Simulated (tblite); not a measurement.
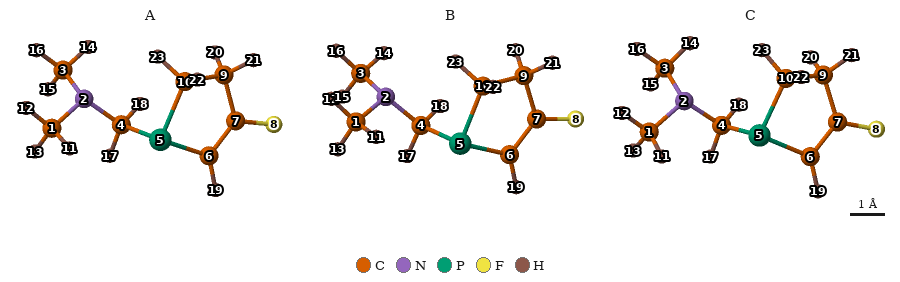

3 geometries from one relaxation of C₇H₁₃FNP, in shuffled order. Style: ball-and-stick. Shown face on.

Computed with tblite, GFN2-xTB geometry optimisation, gas phase. 

**Put them in the order of the run, from the start to the converged end.**

C, A, B. They are steps 0, 47, 97, at +21.6 kJ/mol, +1.65 kJ/mol relative to the last. The atom that moves furthest after the best rigid fit is H11 (0.78 Å). Largest moves by element: H 0.78 Å, C 0.42 Å, F 0.31 Å, P 0.28 Å, N 0.22 Å. Some distances before and after: P5–C6 1.866 → 1.819 Å, C4–P5 1.855 → 1.882 Å, N2–C4 1.466 → 1.445 Å, C4–H17 1.086 → 1.105 Å. Among the angles between lasting bonds that change: N2–C4–P5 100.5° → 109.2°, P5–C10–H23 114.2° → 108.3°, N2–C1–H11 113.0° → 108.7°. Among other motions, torsion angles change about N2–C4 by about 20°. Over 97 geometry steps the energy falls by 21.6 kJ/mol. Cost: 0.72 s on 1 thread of Intel(R) Xeon(R) 6975P-C, on a shared host.
